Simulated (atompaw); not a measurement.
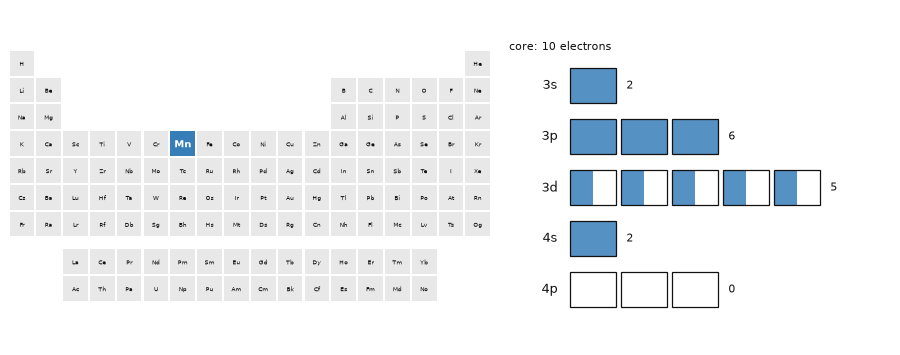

Left, the place of manganese in the periodic table; right, the valence shells of the reference configuration: a box for each of the 2l + 1 orbitals, shaded by the share of the shell that is filled, with the electron count at the right.

Pseudopotential generation, with input and output: Mn

Manganese (Mn, Z = 25), core [Ne], reference valence 3s2 3p6 3d5 4s2 4p0, valence charge 15. Computed at this level: PAW (atompaw) potential, PBEsol, scalar-relativistic, made with atompaw 4.2.0.5.

**Input**
```
Mn 25
GGA-PBESOL scalarrelativistic loggrid 1500 logderivrange -8 5 326
4 4 3 0 0 0
4 1 0
3 2 5
0 0 0
c
c
v
v
c
v
v
v
2
1.70 1.40 1.45 1.15
n
n
y
0.15
n
custom rrkj gramschmidtortho sinc
bessel
1.54
1.35
1.20
1.70
0.95
1.70
```

The lines that ask for output files, and the closing END, are left off the end of the input.

Hardware: 1 CPU thread, shared host.

Run as:
```bash
atompaw < Mn.input > Mn.log
```

**Log**
```
 Completed calculations for Mn (AE)

 Exchange-correlation type: GGA, Perdew-Burke-Ernzerhof modified (PBEsol)

 Radial integration grid is logarithmic
 r0 =   3.3078265E-04 h =   8.2695663E-03   n =      1500 rmax =   8.0000000E+01

 Scalar relativistic calculation

 AEatom converged in  44 iterations
   nz     =  25.00
   delta  =       8.713445512857E-17

 All Electron Orbital energies:
  n  l      occupancy      energy
  1  0      2.0000000E+00 -4.7205478E+02
  2  0      2.0000000E+00 -5.4617386E+01
  3  0      2.0000000E+00 -6.2947362E+00
  4  0      2.0000000E+00 -3.7667844E-01
  2  1      6.0000000E+00 -4.6286427E+01
  3  1      6.0000000E+00 -4.0043915E+00
  4  1      0.0000000E+00 -9.9028604E-02
  3  2      5.0000000E+00 -4.9936669E-01

 Total energy
   Total                    :    -2314.32961167759140

 ---
 Completed calculations for Mn (SC)

 Exchange-correlation type: GGA, Perdew-Burke-Ernzerhof modified (PBEsol)

 Radial integration grid is logarithmic
 r0 =   3.3078265E-04 h =   8.2695663E-03   n =      1500 rmax =   8.0000000E+01

 Scalar relativistic calculation

 SCatom converged in   1 iterations
   nz     =  25.00
   delta  =       8.317087514827E-17

 Valence Electron Orbital energies:
  n  l      occupancy      energy
   3  0      2.0000000E+00 -6.2947362E+00
   4  0      2.0000000E+00 -3.7667844E-01
   3  1      6.0000000E+00 -4.0043915E+00
   4  1      0.0000000E+00 -9.9028604E-02
   3  2      5.0000000E+00 -4.9936669E-01

 Total energy
   Total                    :    -2314.32961167768417
   Valence                  :     -283.54146466521621

 PAW parameters:
       lmax =            2
         rc =    1.7099925937133740
        irc =         1035
   rc_shape =    1.4021082283324733
    rc_vloc =    1.4613115703434025
    rc_core =    1.1591970108947902
   Vloc: truncated form - Vps(r)=A.sin(qr)/r for r<rc
   Projector type: RRKJ pseudization + Gram-Schmidt ortho.
   Sinc^2 compensation charge shape zeroed at   1.4021E+00

 Number of basis functions     6
 No.   n  nodes  l      Energy         Cp coeff         Occ
  1    3    2    0   -0.6294736E+01  0.1000000E+01  0.2000000E+01
  2    4    3    0   -0.3766784E+00  0.6751897E+00  0.2000000E+01
  3    3    1    1   -0.4004392E+01  0.1000000E+01  0.6000000E+01
  4    4    2    1   -0.9902860E-01  0.2846797E+00  0.0000000E+00
  5    3    0    2   -0.4993667E+00  0.1000000E+01  0.5000000E+01
  6  999    1    2    0.1500000E+00  0.3143759E+00  0.0000000E+00

 Eigenvalues of overlap operator (in the basis of projectors):
    1        4.47393683E-02
    2        6.80921125E-02
    3        1.30033890E-01
    4        9.52467807E+00
    5        1.30924652E+01
    6        1.59024463E+01

 Orbital leakage outside PAW augmentation regions
   orb  is_core?  %out_of_sphere
   1 0    T           0.00
   2 0    T           0.00
   3 0    F           1.58
   4 0    F          91.25
   2 1    T           0.00
   3 1    F           3.36
   4 1    F          97.31
   3 2    F          19.48

 Summary of PAW energies
   Total valence energy     :   -283.53106563130666
   Smooth energy            :    142.83391784169137
   One center               :   -426.36498347299801
   Smooth kinetic           :     94.25632168494310
   Vloc energy              :     44.12032982080794
   Smooth exch-corr         :    -21.81098520806847
   One-center xc            :    -79.72172615101934
```

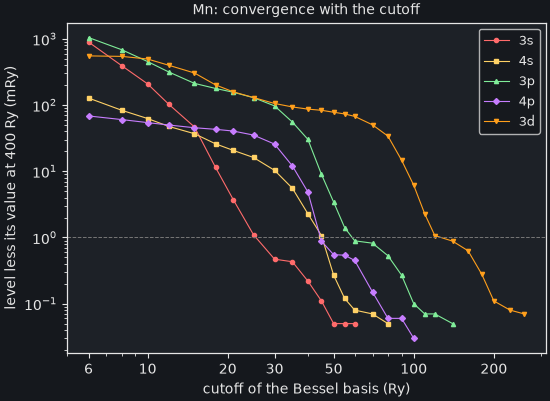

The pseudo-atom Hamiltonian at the reference potential is diagonalised in spherical Bessel functions (20 bohr box) up to the cutoff. Curves: distance of each valence level from its value at 400 Ry.

- Cutoffs from which each level stays within 1 mRy: 3s: 30 Ry; 4s: 50 Ry; 3p: 60 Ry; 4p: 45 Ry; 3d: 140 Ry.
- Hardest occupied shell: 3d: its level needs 140 Ry to come within 1 mRy, against 60 Ry for 3p.
- Cutoffs for 10 and 1 mRy in the occupation-weighted sum of levels: 120 Ry and 200 Ry, on the ladder of cutoffs that was run.

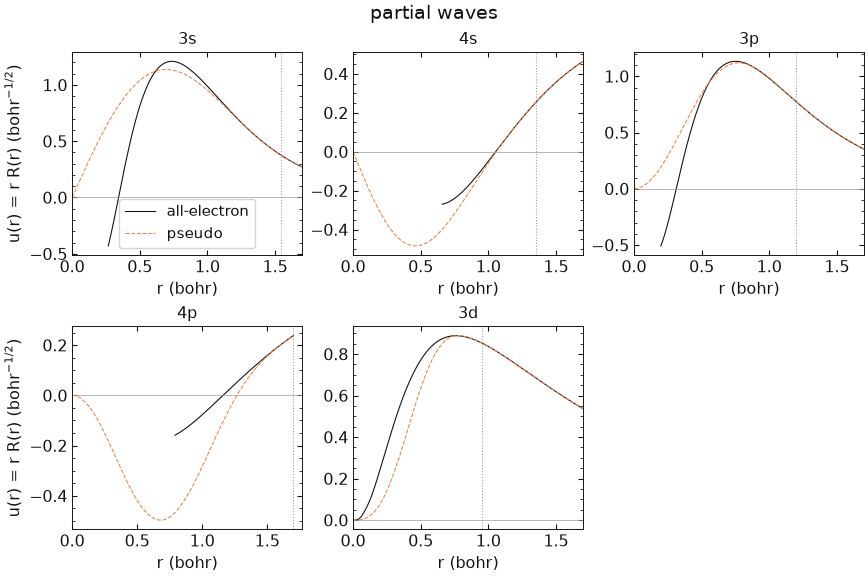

All-electron valence functions (solid) with their pseudo partners (dashed). Dotted lines mark the matching radii. The innermost oscillations of some all-electron curves aren't drawn. Pseudo-waves: 3s has no node; 4s has a node at about 1.1 bohr; 3p has no node; 4p has a node at about 1.3 bohr; 3d has no node. A node in 4s and 4p is allowed, since a lower shell of the same l is also in the valence.

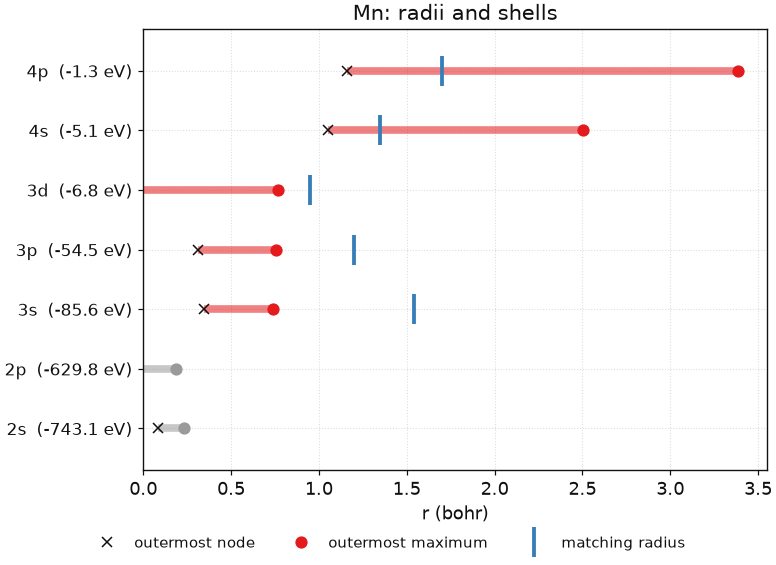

Outer shells of the all-electron reference atom: each bar runs from the outermost node (or the nucleus) to the outermost maximum of u(r); the tick is the radius chosen for the pseudo-wave. Shells without a tick have no pseudo-wave of their own. Levels, nodes and maxima are from ld1.x, scalar-relativistic.

- Radii against the shells: 3s: 1.54 bohr, outside the maximum; 3p: 1.20 bohr, outside the maximum; 3d: 0.95 bohr, outside the maximum; 4s: 1.35 bohr, between node and maximum; 4p: 1.70 bohr, between node and maximum.

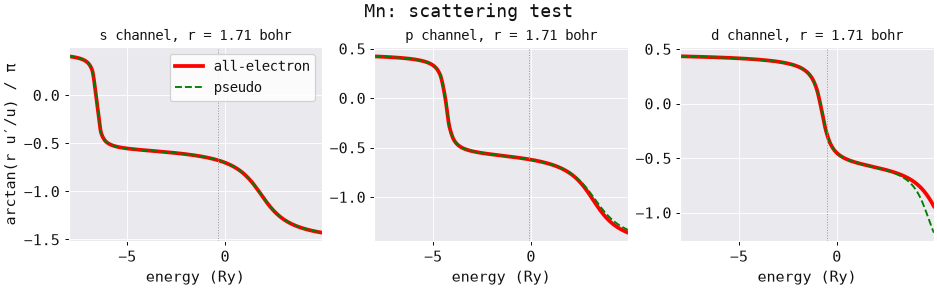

Unwrapped phase arctan(r u′/u) in units of π against energy, all-electron (solid) and pseudo (dashed); the pseudo phase is matched to the all-electron one at the reference energy. Here u = r R(r). The dotted line marks the reference energy of the channel.

- Ghost states: the plot shows none: the two phases stay within 0.77 rad of each other in all channels drawn. The separate test gives: no ghost state below the valence levels in the s, p, d, f channels.
- First channel to depart above its reference energy: the p channel: its phase error passes 0.05 rad 2.7 Ry above its reference energy, against 3.9 Ry for d.
- Range over which the phases agree within 0.05 rad: s: over the whole range drawn; p: up to about 2.6 Ry; d: up to about 3.4 Ry.

**Summary**

- outcome: generated
- cutoffs needed: 120 Ry and 200 Ry (the cutoffs, on a coarse ladder, from which the occupation-weighted sum of valence levels, in a spherical-Bessel basis at the reference potential, stays within 10 and 1 mRy of its value at 400 Ry); ghost states and empty shells don't enter this sum
- ghost test: no ghost state below the valence levels in the s, p, d, f channels (spherical-Bessel basis up to 400 Ry, 20 bohr box)
- lowest eigenvalue of the overlap operator S in a Bessel basis (separate test): 0.038 (p channel)
- overlap eigenvalues printed by atompaw (projector basis): 0.0447, 0.0681, 0.13, 9.52, 13.1, 15.9
- share of each valence orbital outside the PAW sphere: 3s 2 %, 4s 91 %, 3p 3 %, 4p 97 %, 3d 19 %
- range over which the phases arctan(r u′/u) at the test radius agree within 0.05 rad (a looser test near the poles than one of phase shifts): s: over the whole range computed; p: up to about 2.6 Ry; d: up to about 3.4 Ry
- valence energy, all-electron and PAW: −283.5415 and −283.5311 Ry
- wall time: 8.9 s

**Notes**

The PAW valence energy misses the all-electron one by 10 mRy, where the two should agree. The overlap operator is close to singular, which makes the set fragile in plane-wave runs.
